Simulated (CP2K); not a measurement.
# C3H6O2 (ethyl formate) at B3LYP/6-31G(d) (spherical functions)

What is the energy change on altering one bond length of C3H6O2 (ethyl formate) at B3LYP/6-31G* (spherical functions)? 

Program for the calculation: CP2K 2026.2.

### 1 The molecule

C3H6O2 has 11 atoms, charge 0, and is taken as a singlet. As SMILES, `CCOC=O`. The shape is that of a PBE0-D4/def2-TZVP optimisation. This is one conformer, not always the lowest.

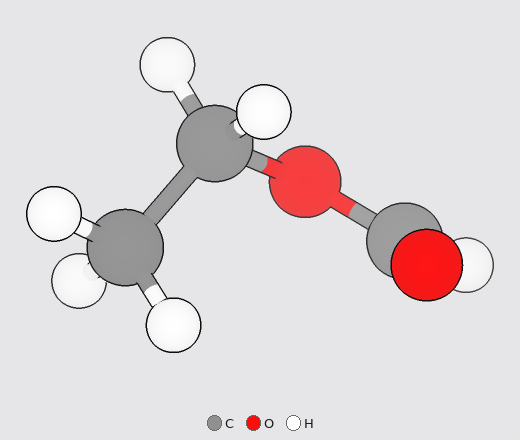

The structure, seen from a chosen angle (carbon grey, oxygen red, hydrogen white).

### 2 A single-point energy at B3LYP/6-31G(d) (spherical functions)

Contents of job.inp:

```
&global
  project_name job
  run_type ENERGY
  print_level MEDIUM
&end global
&force_eval
  method QUICKSTEP
  &dft
    basis_set_file_name ./6_31gs.basis
    potential_file_name POTENTIAL
    &qs
      method GAPW
      eps_default 1.0E-10
    &end qs
    ! plane-wave cutoff in Ry
    &mgrid
      cutoff 280
      rel_cutoff 50
      ngrids 4
    &end mgrid
    &poisson
      periodic NONE
      poisson_solver MULTIPOLE
    &end poisson
    &scf
      scf_guess ATOMIC
      eps_scf 1.0E-07
      max_scf 100
      added_mos 10
      &diagonalization
        algorithm STANDARD
      &end diagonalization
      &mixing
        method DIRECT_P_MIXING
        alpha 0.4
      &end mixing
    &end scf
    ! exchange and correlation
    &xc
      &xc_functional
        &hyb_gga_xc_b3lyp
        &end hyb_gga_xc_b3lyp
      &end xc_functional
      ! exact exchange
      &hf
        fraction 0.2
        &screening
          eps_schwarz 1.0E-10
        &end screening
        &memory
          max_memory 1050
        &end memory
      &end hf
    &end xc
    ! extra output
    &print
      &moments
        periodic F
        reference COM
        max_moment 1
      &end moments
      &mo ON
        energies T
        occupation_numbers T
        ndigits 6
        &each
          qs_scf 0
        &end each
        add_last NUMERIC
      &end mo
      &lowdin ON
      &end lowdin
      &hirshfeld OFF
      &end hirshfeld
    &end print
  &end dft
  ! structure
  &subsys
    &cell
      abc 9.6 10.1 12
      periodic NONE
    &end cell
    &coord
      C     -0.299500    -0.524900     1.232400
      C      0.160800     0.664100     0.426200
      O     -0.490700     0.711500    -0.855000
      C      0.057300    -0.014800    -1.824100
      O      1.038300    -0.694200    -1.733000
      H      0.156600    -0.494600     2.224600
      H     -0.004700    -1.457900     0.750600
      H     -1.384300    -0.515300     1.354300
      H      1.240500     0.642300     0.270000
      H     -0.114700     1.603600     0.905800
      H     -0.534200     0.107100    -2.743600
    &end coord
    &topology
      &center_coordinates
      &end center_coordinates
    &end topology
    &kind C
      basis_set 6-31Gs
      potential ALL
      lebedev_grid 194
      radial_grid 100
    &end kind
    &kind O
      basis_set 6-31Gs
      potential ALL
      lebedev_grid 194
      radial_grid 100
    &end kind
    &kind H
      basis_set 6-31Gs
      potential ALL
      lebedev_grid 194
      radial_grid 100
    &end kind
  &end subsys
&end force_eval
```

Command:

```sh
$ OMP_NUM_THREADS=1 cp2k.psmp job.inp > job.out
```

The log of the run:

```text
CP2K| version string:                                       CP2K version 2026.2
[...]
 GLOBAL| Method name                                                        CP2K
[...]
 GLOBAL| Run type                                                         ENERGY
[...]
 DFT| Spin restricted Kohn-Sham (RKS) calculation                            RKS
 DFT| Multiplicity                                                             1
[...]
 DFT| Charge                                                                   0
[...]
 FUNCTIONAL| HYB_GGA_XC_B3LYP:
[...]
 QS| Method:                                                                GAPW
[...]
 QS| Density cutoff [a.u.]:                                                140.0
[...]
 QS| Relative density cutoff [a.u.]:                                        25.0
[...]
                             - Atoms:                                         11
[...]
                             - Spherical basis functions:                     82
[...]
 Number of electrons:                                                         40
[...]
     1 P_Mix/Diag. 0.40E+00    4.0     0.57325133      -269.3110355313 -2.69E+02
[...]
    18 DIIS/Diag.  0.35E-07    1.6     0.00000001      -268.3752793329 -2.27E-13
  *** SCF run converged in    18 steps ***
[...]
  Overlap energy of the core charge distribution:               0.00000775204636
  Self energy of the core charge distribution:               -241.62132406610706
  Core Hamiltonian energy:                                    -31.55828287838526
  Hartree energy:                                              80.24394770064781
  Exchange-correlation energy:                                -12.25506459075145
  Hartree-Fock Exchange energy:                                -6.83378933240856
[...]
                     Mulliken Population Analysis
 #  Atom  Element  Kind  Atomic population                           Net charge
       1     C        1          6.463335                             -0.463335
       2     C        1          6.044513                             -0.044513
       3     O        2          8.405003                             -0.405003
       4     C        1          5.632453                              0.367547
       5     O        2          8.397782                             -0.397782
       6     H        3          0.846922                              0.153078
       7     H        3          0.822973                              0.177027
       8     H        3          0.840607                              0.159393
       9     H        3          0.830418                              0.169582
      10     H        3          0.845763                              0.154237
      11     H        3          0.870230                              0.129770
 # Total charge                             40.000000                 -0.000000
[...]
  Dipole moment [Debye]
    X= -0.1053317E+01 Y=  0.9518372E+00 Z=  0.1224657E+01  Total=      1.8749017
 ENERGY| Total FORCE_EVAL ( QS ) energy [hartree]           -268.375279332874584
[...]
```

Run time: 32 s. Hardware: 1 thread of Arm Neoverse V1, shared host; peak memory 0.67 GiB.

### 3 The distorted shape, same level

Contents of molecule.inp:

```
&FORCE_EVAL
   METHOD QUICKSTEP
   &DFT
      BASIS_SET_FILE_NAME ./6_31gs.basis
      POTENTIAL_FILE_NAME POTENTIAL
      &QS
         METHOD GAPW
         EPS_DEFAULT 1.0E-10
      &END QS
      ! plane-wave cutoff in Ry
      &MGRID
         CUTOFF 280
         REL_CUTOFF 50
         NGRIDS 4
      &END MGRID
      ! no periodic images
      &POISSON
         PERIODIC NONE
         POISSON_SOLVER MULTIPOLE
      &END POISSON
      &SCF
         SCF_GUESS ATOMIC
         EPS_SCF 1.0E-06
         MAX_SCF 50
         &OT
            MINIMIZER DIIS
            PRECONDITIONER FULL_ALL
         &END OT
         &OUTER_SCF
            EPS_SCF 1.0E-06
            MAX_SCF 8
         &END OUTER_SCF
      &END SCF
      ! exchange and correlation
      &XC
         &XC_FUNCTIONAL
            &HYB_GGA_XC_B3LYP
            &END HYB_GGA_XC_B3LYP
         &END XC_FUNCTIONAL
         &HF
            FRACTION 0.2
            &SCREENING
               EPS_SCHWARZ 1.0E-10
            &END SCREENING
            &MEMORY
               MAX_MEMORY 1050
            &END MEMORY
         &END HF
      &END XC
      &PRINT
         &MOMENTS
            PERIODIC F
            REFERENCE COM
            MAX_MOMENT 1
         &END MOMENTS
         &MO_CUBES
            NLUMO 1
            NHOMO -1
            WRITE_CUBE F
         &END MO_CUBES
         &LOWDIN ON
         &END LOWDIN
         &HIRSHFELD OFF
         &END HIRSHFELD
      &END PRINT
   &END DFT
   ! structure
   &SUBSYS
      ! vacuum box
      &CELL
         ABC 9.6 10.1 12.3
         PERIODIC NONE
      &END CELL
      &COORD
         UNIT bohr
         C     -0.8766780    -0.5801195     2.8783590
         C     -0.0068370     1.6667649     1.3548618
         O     -1.2379936     1.7563379    -1.0662553
         C      0.1082813    -0.0279679    -3.4470494
         O      1.9621026    -1.3118479    -3.2748954
         H     -0.0147739    -0.5228608     4.7533453
         H     -0.3195867    -2.3432339     1.9678890
         H     -2.9266529    -0.5619781     3.1087166
         H      2.0335003     1.6255689     1.0596866
         H     -0.5274566     3.4421626     2.2611745
         H     -1.0094917     0.2023897    -5.1846526
      &END COORD
      &TOPOLOGY
         &CENTER_COORDINATES
         &END CENTER_COORDINATES
      &END TOPOLOGY
      &KIND C
         BASIS_SET 6-31Gs
         POTENTIAL ALL
         LEBEDEV_GRID 194
         RADIAL_GRID 100
      &END KIND
      &KIND O
         BASIS_SET 6-31Gs
         POTENTIAL ALL
         LEBEDEV_GRID 194
         RADIAL_GRID 100
      &END KIND
      &KIND H
         BASIS_SET 6-31Gs
         POTENTIAL ALL
         LEBEDEV_GRID 194
         RADIAL_GRID 100
      &END KIND
   &END SUBSYS
&END FORCE_EVAL

&GLOBAL
   PROJECT_NAME molecule
   RUN_TYPE ENERGY
   PRINT_LEVEL MEDIUM
&END GLOBAL
```

Command:

```sh
$ OMP_NUM_THREADS=1 cp2k.psmp -i molecule.inp > molecule.out 2>&1
```

The log of the run, shortened:

```text
CP2K| version string:                                       CP2K version 2026.2
[...]
 GLOBAL| Method name                                                        CP2K
[...]
 GLOBAL| Run type                                                         ENERGY
[...]
 DFT| Spin restricted Kohn-Sham (RKS) calculation                            RKS
 DFT| Multiplicity                                                             1
[...]
 DFT| Charge                                                                   0
[...]
 FUNCTIONAL| HYB_GGA_XC_B3LYP:
[...]
 QS| Method:                                                                GAPW
[...]
 QS| Density cutoff [a.u.]:                                                140.0
[...]
 QS| Relative density cutoff [a.u.]:                                        25.0
[...]
                             - Atoms:                                         11
[...]
                             - Spherical basis functions:                     82
[...]
 Number of electrons:                                                         40
[...]
     1 OT DIIS     0.15E+00    3.9     0.38426565      -246.9860996587 -2.47E+02
[...]
     7 OT DIIS     0.15E+00    1.5     0.00000050      -268.3242038114 -2.79E-10
  *** SCF run converged in     7 steps ***
[...]
  Overlap energy of the core charge distribution:               0.00000766979415
  Self energy of the core charge distribution:               -241.62132406610706
  Core Hamiltonian energy:                                    -32.09937478663704
  Hartree energy:                                              80.73681757973948
  Exchange-correlation energy:                                -12.13379174756369
  Hartree-Fock Exchange energy:                                -6.79349001198435
[...]
                     Mulliken Population Analysis
 #  Atom  Element  Kind  Atomic population                           Net charge
       1     C        1          6.450537                             -0.450537
       2     C        1          6.006376                             -0.006376
       3     O        2          8.509534                             -0.509534
       4     C        1          5.659283                              0.340717
[...]
  Dipole moment [Debye]
    X= -0.3875242E+00 Y=  0.1077114E+00 Z= -0.2578015E+00  Total=      0.4777430
[...]
 HOMO - LUMO gap [eV] :    6.192395
 ENERGY| Total FORCE_EVAL ( QS ) energy [hartree]           -268.324203811443226
[...]
```

It took 93 s on 1 thread of Arm Neoverse V1, shared host; peak memory 0.66 GiB.

### 4 Summary of results

At B3LYP/6-31G* (spherical functions):

| quantity | value |
| --- | --- |
| first shape: total energy | -268.37528 Eh |
| first shape: dipole moment | 1.87 D |
| first shape: HOMO energy | -7.63 eV |
| first shape: LUMO energy | 0.34 eV |
| first shape: HOMO–LUMO gap | 7.97 eV |
| distorted shape: total energy | -268.32420 Eh |
| distorted shape: dipole moment | 0.48 D |
| distorted shape: HOMO energy | -7.28 eV |
| distorted shape: LUMO energy | -1.09 eV |
| distorted shape: HOMO–LUMO gap | 6.19 eV |
| energy change with the O3–C4 bond stretched from 1.329 to 1.728 Å | 1.390 eV |

With the O3–C4 bond stretched from 1.329 to 1.728 Å the energy rises by 1.39 eV (134 kJ/mol). The first shape isn't relaxed at this level, so the change isn't measured from a minimum.
